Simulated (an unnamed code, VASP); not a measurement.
**Cross-check of Zr4WSe2 (WSe2 on Zr) between VASP and the unnamed code**

Aim: how closely do two programs agree when they are given the same cell, functional and k mesh? The structure shown is the end of the VASP relaxation below.

Method: plane waves, with VASP 6.6.1 beside it; single point at PBE with D3(BJ), in the unnamed code.

**1. Starting point**

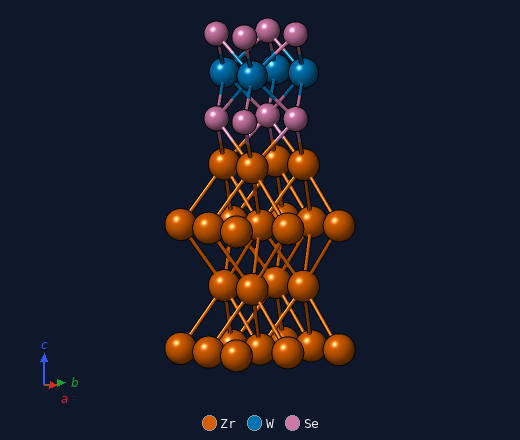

Start, viewed from the side, with the c axis up; zirconium orange, tungsten blue, selenium pink. 2×2×1 cells are drawn. Bonds to atoms that aren't drawn are left out. Some periodic images of atoms are drawn too.

The cell holds 7 atoms: 4 Zr, 1 W and 2 Se. Cell: a = 3.284 Å, b = 3.284 Å, c = 30.693 Å, α = 90.0°, β = 90.0°, γ = 120.0°. It derives from WSe2. As first built, before any earlier steps moved the atoms: WSe2 on 4 layers of Zr, the metal strained to the sheet. Vacuum lies along c.

As a file:

```
Zr W Se
1.0
     3.28438    0.00000    0.00000
    -1.64219    2.84436    0.00000
     0.00000    0.00000   30.69321
Zr W Se
4 1 2
Direct
  0.00000 0.00000 0.26064
  0.33333 0.66667 0.34337
  0.00000 0.00000 0.42594
  0.33333 0.66667 0.50550
  0.33333 0.66667 0.62791
  0.66667 0.33333 0.56937
  0.66667 0.33333 0.68245
```

**2. VASP: relaxation, PBE with D3(BJ)**

This run makes the geometry at which the two programs are then compared.

Lines of VASP's logs that name or quote its potential files are left out.

INCAR

```
SYSTEM = Zr4WSe2
PREC = Normal
ENCUT = 330
EDIFF = 1E-05
NELM = 120
ISMEAR = 1
SIGMA = 0.1
LREAL = Auto
ALGO = Fast
GGA = PE
IVDW = 12
NBANDS = 45
LASPH = .TRUE.
LORBIT = 11
LWAVE = .FALSE.
LCHARG = .FALSE.
KPAR = 4
IBRION = 2
NSW = 50
ISIF = 2
EDIFFG = -0.03
POTIM = 0.5
MAXMIX = 40
IDIPOL = 3
LDIPOL = .TRUE.
DIPOL = 0.5 0.5 0.497
```

POSCAR

```
Zr4WSe2
1.0
    3.2843802900      0.0000000000      0.0000000000
   -1.6421901450      2.8443567670      0.0000000000
    0.0000000000      0.0000000000     30.6932083400
Zr W Se
4 1 2
Selective dynamics
Direct
    0.0000000000      0.0000000000      0.2606439810  F F F
    0.3333333330      0.6666666670      0.3433670810  F F F
    0.0000000000      0.0000000000      0.4275123030  T T T
    0.3333333330      0.6666666670      0.5050444830  T T T
    0.3333333330      0.6666666670      0.6480092740  T T T
    0.6666666670      0.3333333330      0.5930118260  T T T
    0.6666666670      0.3333333330      0.7030067220  T T T
```

KPOINTS

```
Automatic mesh
0
Gamma
9 9 1
0 0 0
```

The projector-augmented-wave data sets are Zr_sv, W_sv and Se (PBE family, release 64).

The run is started by

```console
> mpirun -np 4 vasp_std
```

Numbers of over 12 decimals in the logs are rounded to 6 here.

Output:

```text
[banner, memory and clock lines left out]
running    4 mpi-ranks, on    1 nodes
 distrk:  each k-point on    1 cores,    4 groups
 distr:  one band on    1 cores,    1 groups

 POSCAR found type information on POSCAR ZrW Se
 POSCAR found :  3 types and       7 ions
|                                                                             |
|               ----> ADVICE to this user running VASP <----                  |
|                                                                             |
|     You have a (more or less) 'small supercell' and for smaller cells       |
|     it is recommended to use the reciprocal-space projection scheme!        |
|     The real-space optimization is not efficient for small cells and it     |
|     is also less accurate ...                                               |
|     Therefore, set LREAL=.FALSE. in the INCAR file.                         |
|                                                                             |

 LDA part: xc-table for (Slater+PW92), standard interpolation
 POSCAR, INCAR and KPOINTS ok, starting setup
 FFT: planning ... GRIDC
 FFT: planning ... GRID_SOFT
 FFT: planning ... GRID
 WAVECAR not read
 entering main loop
       N       E                     dE             d eps       ncg     rms          rms(c)
DAV:   1     0.543937256572E+03    0.54394E+03   -0.33359E+04  1408   0.108E+03
DAV:   2    -0.641448921460E+00   -0.54458E+03   -0.53320E+03  1261   0.352E+02
DAV:   3    -0.515952732436E+02   -0.50954E+02   -0.50000E+02  1712   0.757E+01
DAV:   4    -0.579259124275E+02   -0.63306E+01   -0.62977E+01  1816   0.244E+01
DAV:   5    -0.586236947066E+02   -0.69778E+00   -0.69710E+00  1656   0.585E+00    0.287E+01
RMM:   6    -0.701044987155E+02   -0.11481E+02   -0.49376E+01  1366   0.165E+01    0.149E+01
RMM:   7    -0.112337487589E+03   -0.42233E+02   -0.57751E+01  1336   0.161E+01    0.232E+01
RMM:   8    -0.114882120778E+03   -0.25446E+01   -0.58301E+01  1409   0.162E+01    0.181E+01
RMM:   9    -0.776039058141E+02    0.37278E+02   -0.10507E+01  1426   0.113E+01    0.119E+01
RMM:  10    -0.656494721939E+02    0.11954E+02   -0.58650E+00  1356   0.726E+00    0.795E+00
RMM:  11    -0.616353970823E+02    0.40141E+01   -0.10384E+01  1423   0.536E+00    0.677E+00
RMM:  12    -0.562696054571E+02    0.53658E+01   -0.49712E+00  1448   0.379E+00    0.457E+00
RMM:  13    -0.558791765762E+02    0.39043E+00   -0.12608E+00  1483   0.197E+00    0.468E+00
RMM:  14    -0.541678117664E+02    0.17114E+01   -0.15326E+00  1467   0.210E+00    0.301E+00
[...]
RMM:  26    -0.540372498404E+02    0.82675E-04   -0.10309E-03  1444   0.557E-02    0.299E-02
RMM:  27    -0.540373313552E+02   -0.81515E-04   -0.61991E-04  1360   0.438E-02    0.182E-02
RMM:  28    -0.540373887989E+02   -0.57444E-04   -0.44067E-04  1329   0.395E-02    0.125E-02
RMM:  29    -0.540374030003E+02   -0.14201E-04   -0.20575E-04  1020   0.246E-02    0.786E-03
RMM:  30    -0.540374249477E+02   -0.21947E-04   -0.14170E-04   810   0.182E-02    0.788E-03
RMM:  31    -0.540374509421E+02   -0.25994E-04   -0.98004E-05   897   0.169E-02    0.875E-03
RMM:  32    -0.540374639356E+02   -0.12994E-04   -0.66601E-05   722   0.141E-02    0.947E-03
RMM:  33    -0.540374680369E+02   -0.41013E-05   -0.45408E-05   700   0.120E-02
   1 F= -.57100247E+02 E0= -.57099064E+02  d E =-.571002E+02
[... from here on, the cycles between the ionic steps are left out ...]
  28 F= -.57487383E+02 E0= -.57487243E+02  d E =-.180206E-01
[...]
WARNING in EDDRMM: call to ZHEGV failed, returncode =   6  3     30
  29 F= -.57507682E+02 E0= -.57508006E+02  d E =-.383195E-01
  30 F= -.57507874E+02 E0= -.57508185E+02  d E =-.385118E-01
  31 F= -.57507839E+02 E0= -.57508152E+02  d E =-.384760E-01
  32 F= -.57508948E+02 E0= -.57509333E+02  d E =-.110924E-02
  33 F= -.57509341E+02 E0= -.57509797E+02  d E =-.150193E-02
  34 F= -.57509924E+02 E0= -.57510443E+02  d E =-.583899E-03
  35 F= -.57509931E+02 E0= -.57510457E+02  d E =-.590362E-03
 curvature:  -1.03 expect dE=-0.213E-03 dE for cont linesearch -0.699E-06
 trial: gam= 0.40960 g(F)=  0.208E-03 g(S)=  0.000E+00 ort =-0.315E-04 (trialstep = 0.123E+01)
 search vector abs. value=  0.427E-03
 bond charge predicted
       N       E                     dE             d eps       ncg     rms          rms(c)
DAV:   1    -0.542934597905E+02   -0.37504E-03   -0.12248E-01  1127   0.249E+00    0.829E-02
RMM:   2    -0.542941704204E+02   -0.71063E-03   -0.57104E-03  1229   0.411E-01    0.111E-01
RMM:   3    -0.542941581712E+02    0.12249E-04   -0.82008E-04  1306   0.127E-01    0.763E-02
RMM:   4    -0.542940839063E+02    0.74265E-04   -0.19208E-04  1262   0.517E-02    0.487E-02
RMM:   5    -0.542940419117E+02    0.41995E-04   -0.38411E-04  1225   0.470E-02    0.127E-02
RMM:   6    -0.542940514235E+02   -0.95118E-05   -0.54436E-05   923   0.207E-02
  36 F= -.57510092E+02 E0= -.57510652E+02  d E =-.161214E-03
 trial-energy change:   -0.000161  1 .order   -0.000144   -0.000240   -0.000048
 step:   1.5428(harm=  1.5428)  dis= 0.00359  next Energy=   -57.510081 (dE=-0.150E-03)
 reached required accuracy - stopping structural energy minimisation
```

Parts of OUTCAR (step 2):

```text
ion  position               nearest neighbor table
   1  0.000  0.000  0.261-   2 3.17   2 3.17   2 3.17
   2  0.333  0.667  0.343-   1 3.17   1 3.17   1 3.17   3 3.20   3 3.20   3 3.20
   3  0.000  0.000  0.428-   4 3.04   4 3.04   4 3.04   2 3.20   2 3.20   2 3.20
   4  0.333  0.667  0.505-   3 3.04   3 3.04   3 3.04   6 3.30   6 3.30   6 3.30
   5  0.333  0.667  0.648-   7 2.54   6 2.54   7 2.54   6 2.54   7 2.54   6 2.54
   6  0.667  0.333  0.593-   5 2.54   5 2.54   5 2.54   4 3.30   4 3.30   4 3.30
   7  0.667  0.333  0.703-   5 2.54   5 2.54   5 2.54

  LATTYP: Found a hexagonal cell.
 ALAT       =     3.2843802900
 C/A-ratio  =     9.3452053751

 Subroutine GETGRP returns: Found  6 space group operations
 (whereof  6 operations were pure point group operations)

The static configuration has the point symmetry C_3v.

 Found     12 irreducible k-points:

   k-points           NKPTS =     12   k-points in BZ     NKDIM =     12   number of bands    NBANDS=     45

   dimension x,y,z NGX =    16 NGY =   16 NGZ =  140
   dimension x,y,z NGXF=    32 NGYF=   32 NGZF=  280

   ENCUT  =  330.0 eV  24.25 Ry    4.92 a.u.   4.86  4.86 45.46*2*pi/ulx,y,z

   NELECT =      74.0000    total number of electrons

 k-points in reciprocal lattice and weights: Automatic mesh
   0.00000000  0.00000000  0.00000000       0.012
   0.11111111 -0.00000000  0.00000000       0.074
   0.22222222  0.00000000  0.00000000       0.074
   0.33333333  0.00000000  0.00000000       0.074
   0.44444444  0.00000000  0.00000000       0.074
   0.11111111  0.11111111  0.00000000       0.074
   0.22222222  0.11111111  0.00000000       0.148
   0.33333333  0.11111111  0.00000000       0.148
   0.44444444  0.11111111  0.00000000       0.074
   0.22222222  0.22222222  0.00000000       0.074
   0.33333333  0.22222222  0.00000000       0.148
   0.33333333  0.33333333  0.00000000       0.025

 Edisp (eV)   -3.21684

 dipolmoment           0.000000      0.000000     -0.013698 electrons x Angstroem

 average (electrostatic) potential at core
       1 -81.3802       2 -80.9604       3 -80.8578       4 -81.0668       5 -70.5376
       6 -57.4271       7 -56.8482

 E-fermi :   2.6463

 k-point     1 :       0.0000    0.0000    0.0000
  band No.  band energies     occupation
    ...
     32       0.2224      2.00000
     33       1.2836      2.00000
     34       2.4717      2.03316
     35       2.4717      2.03316
     36       2.6006      1.69110
     37       3.1578     -0.00000
     38       3.3228     -0.00000
     39       3.3228     -0.00000
     40       3.4136     -0.00000
     41       3.4137     -0.00000
    ...

 k-point     2 :       0.1111   -0.0000    0.0000
  band No.  band energies     occupation
    ...
     32       0.4362      2.00000
     33       1.0811      2.00000
     34       2.3919      2.00190
     35       2.4799      2.04030
     36       2.5921      1.78470
     37       2.8722     -0.00635
     38       2.9729     -0.00004
     39       3.0360     -0.00000
     40       3.2973     -0.00000
     41       3.5212     -0.00000
    ...

 k-point     3 :       0.2222    0.0000    0.0000
  band No.  band energies     occupation
    ...
     33       0.7605      2.00000
     34       1.7919      2.00000
     35       2.0686      2.00000
     36       2.1650      2.00000
     37       2.5642      1.99036
     38       2.7494     -0.05612
     39       2.9700     -0.00005
     40       3.1109     -0.00000
     41       3.4993     -0.00000
     42       3.5926     -0.00000
    ...

 Edisp (eV)   -3.21604

  Total      -2.96331    -2.96331    -1.90003    -0.00000     0.00000    -0.00000
  in kB     -16.55797   -16.55797   -10.61673    -0.00000     0.00000    -0.00000
  external pressure =      -14.58 kB  Pullay stress =        0.00 kB

  energy-cutoff  :      330.00
  volume of cell :      286.73
      direct lattice vectors                 reciprocal lattice vectors
     3.284380290  0.000000000  0.000000000     0.304471441  0.175786668  0.000000000
    -1.642190145  2.844356767  0.000000000     0.000000000  0.351573337  0.000000000
     0.000000000  0.000000000 30.693208340     0.000000000  0.000000000  0.032580498

 POSITION                                       TOTAL-FORCE (eV/Angst)
 -----------------------------------------------------------------------------------
      0.00000      0.00000      8.00000         0.000000     -0.000000      0.595511
     -0.00000      1.89624     10.53904         0.000000     -0.000000     -0.609538
      0.00000      0.00000     13.07336         0.000000     -0.000000     -0.007310
     -0.00000      1.89624     15.51548        -0.000000      0.000000      0.009863
     -0.00000      1.89624     19.27263        -0.000000      0.000000      0.014885
      1.64219      0.94812     17.47577         0.000000      0.000000     -0.003168
      1.64219      0.94812     20.94644         0.000000      0.000000     -0.000242
 -----------------------------------------------------------------------------------
    total drift:                                0.000009     -0.000006     -0.012570

  FREE ENERGIE OF THE ION-ELECTRON SYSTEM (eV)
  ---------------------------------------------------
  free  energy   TOTEN  =       -57.5100920808 eV

  energy  without entropy=      -57.5117715767  energy(sigma->0) =      -57.51065191

 reached required accuracy - stopping structural energy minimisation

 vacuum level on the upper side and lower side of the slab         6.522         6.735

 total charge
# of ion       s       p       d       tot
------------------------------------------
    1        2.231   5.928   1.589   9.748
    2        2.227   5.958   1.608   9.793
    3        2.231   5.960   1.634   9.825
    4        2.201   5.973   1.703   9.877
    5        2.294   6.246   3.402  11.942
    6        1.438   2.428   0.111   3.978
    7        1.474   2.339   0.074   3.887
--------------------------------------------------
tot         14.095  34.832  10.123  59.050

[... 3 further parts left out ...]
```

CONTCAR:

```
Zr4WSe2
   1.00000000000000
     3.2843802900000001    0.0000000000000000    0.0000000000000000
    -1.6421901450000000    2.8443567669999998    0.0000000000000000
     0.0000000000000000    0.0000000000000000   30.6932083400000018
  Zr              W               Se
     4     1     2
Selective dynamics
Direct
     0.0000000000000000    0.0000000000000000    0.2606439810000012   F   F   F
     0.3333333329999988    0.6666666670000012    0.3433670809999967   F   F   F
     0.0000000000000000    0.0000000000000000    0.4259365248663269   T   T   T
     0.3333333329999988    0.6666666670000012    0.5055021746920872   T   T   T
     0.3333333329999988    0.6666666670000012    0.6279120035915560   T   T   T
     0.6666666670000012    0.3333333329999988    0.5693691654718425   T   T   T
     0.6666666670000012    0.3333333329999988    0.6824455813311224   T   T   T
```

(Part 1 of 2 ends here.)

[Lines on the potential files, build, host, timing and source positions are cut from VASP's logs without a mark.]

[Logs are printed without paths, hosts, clocks, repeated set-up lines and the standing remarks that a program may print on its own settings, such as how far it seeks lower states.]

[Hosts, paths, dates, database ids (printed as entryN), source tags and the programs' standing remarks are cut or masked in the printed files.]
